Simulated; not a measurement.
# H₂OZn···CH₂O: what the fields show

The calculation's input:

```
crystal:
  periodic: [false, false, false]
  atoms:
    - { symbol: Zn, position_ang: [1.0785, -0.4778, 0.5007] }
    - { symbol: O, position_ang: [0.3456, -0.3718, -1.5594] }
    - { symbol: C, position_ang: [-0.5986, 0.5375, -1.1383] }
    - { symbol: H, position_ang: [-0.7004, 0.4519, 0.2409] }
    - { symbol: O, position_ang: [0.5712, -0.8397, 2.1136] }
    - { symbol: H, position_ang: [-1.5729, 0.3028, -1.5715] }
    - { symbol: H, position_ang: [-0.3302, 1.5794, -1.3257] }
    - { symbol: H, position_ang: [1.2068, -1.1822, 2.7397] }
basis:
  gaussian: { orbitals: def2-SVP }
hamiltonian:
  xc: r2scan
relax:
  f_tol: 0.15
  max_steps: 25
  restrain:
    - { distance: [0, 3], at: 1.53, k: 30.0 }
    - { distance: [0, 1], at: 3.18, k: 30.0 }
    - { distance: [2, 3], at: 2.37, k: 30.0 }
output:
  orbitals: {}
```

Run with:

```sh
dft run input.yaml --threads 2 --pin off --max-ram 3072MiB --backend cpu --events-out ev --progress --plain --runs-dir out
```

The fields are those of the run's last geometry, not of the input's.

The calculation used RKS r2SCAN/def2-SVP.

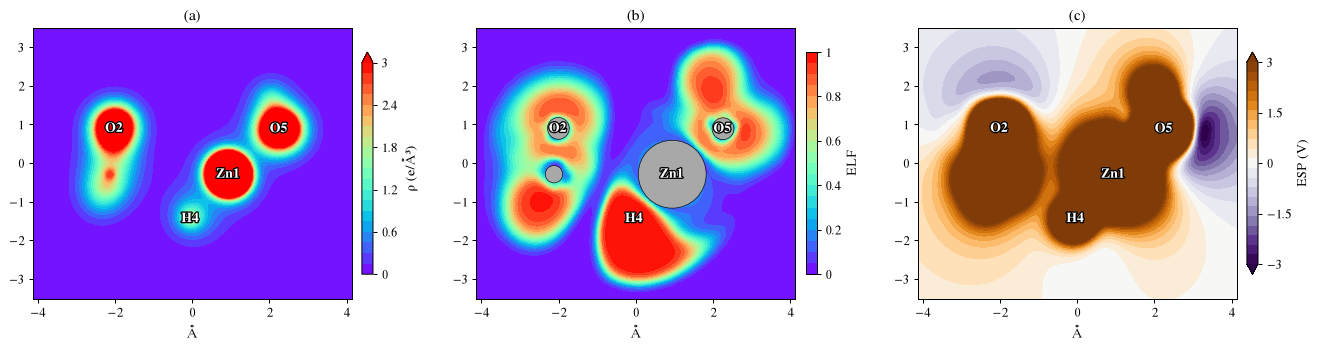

Figure 1. (a) total electron density; (b) ELF; (c) molecular electrostatic potential on the plane of atoms H4, Zn1 and O5. Grey discs cover the atomic cores in the ELF map.

Q: What do the fields say about this system?

A:
- The plane passes through Zn, O and H nuclei.
- Zn–O (1.77 Å): the density is about 0.87 e/Å³ at the midpoint; the ELF peaks at about 0.85 in the valence shell of O, 0.6 Å from its nucleus, and is about 0.15 at the midpoint.
- Zn–H (1.52 Å): ρ at the midpoint is about 1.1 e/Å³; the ELF climbs to about 1 towards the hydrogen.
- The ELF also peaks beside O5 and O2, away from the bonds: lone-pair regions.
- Outside the dense part of the complex the potential is most negative (−3.0 V) near O5.

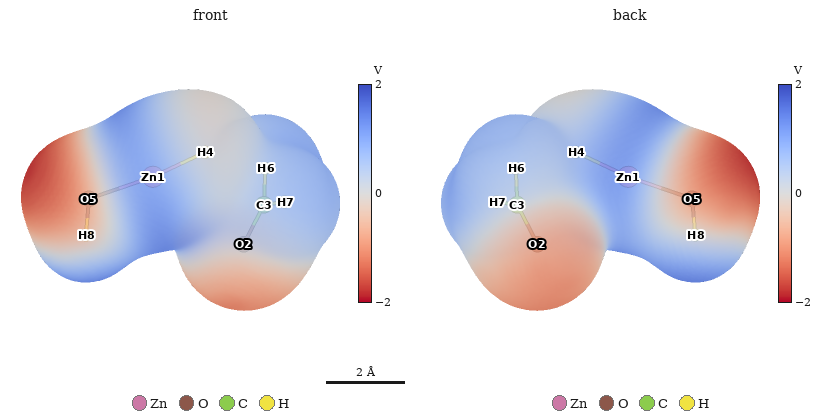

Figure 2. The molecular electrostatic potential painted on the density surface at 0.001 e/bohr³, seen from the front and from behind; red is negative and blue positive.

Q: Where is the surface potential most negative and most positive?

A: The most negative region (about −1.8 V) lies over O5, the most positive (about +1.4 V) over Zn1 and H8. O5 is a likely acceptor of a hydrogen bond.

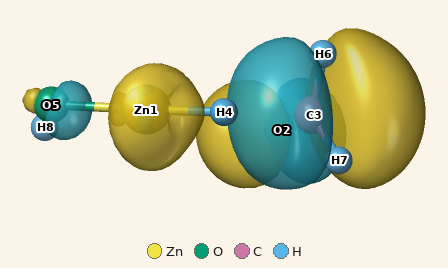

Figure 3. One frontier orbital at ±0.08 Å⁻³ᐟ² (yellow and cyan are the two phases), seen from one side.

Q: Which orbital is it: HOMO or LUMO?

A: The LUMO, at −2.14 eV. It lies mainly on C3 (about 45 %), O2 (about 35 %) and Zn1 (about 10 %); π-antibonding (π*) across C3–O2.

Time and hardware: the r2SCAN/def2-SVP relaxation behind this (8 atoms in its input) took 22 s of wall time on 2 threads of Intel Xeon 6975P-C (Granite Rapids), with a peak memory of 0.17 GiB. The host was shared with other jobs. The program was a development build.
